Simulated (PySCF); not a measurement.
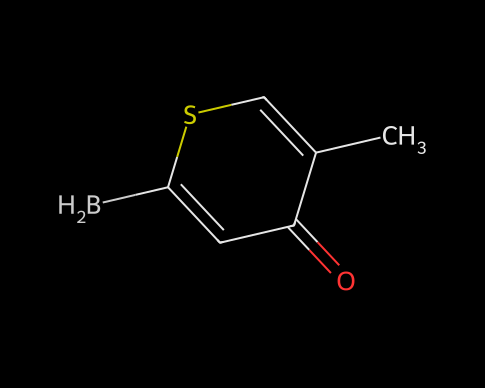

Computed geometry: GFN2-xTB optimisation. No frequency run is at hand to confirm it as a minimum. Level of theory: B3LYP/def2-SVPD, gas phase (PySCF 2.14.0). Excitations: vertical, linear response.

Question: Estimate the HOMO energy (Kohn–Sham orbital).

Answer: −6.78 eV.

Question: What is the mean static polarisability?

Answer: 111.6 bohr³.

Question: Estimate the lowest vertical singlet excitation.

Answer: 2.89 eV.

Question: Give the dipole moment at this level.

Answer: 3.17 D.

The geometry is semi-empirical. Around B such bond lengths and angles can be off by a tenth of an ångström or more and by several degrees, and values that hang on the shape move with them.

Time and hardware: the TDDFT B3LYP/def2-SVPD run behind this (16 atoms in its input) took 98 s on one thread of Arm Neoverse N1, with a peak memory of 0.98 GiB. The host was shared with other jobs.
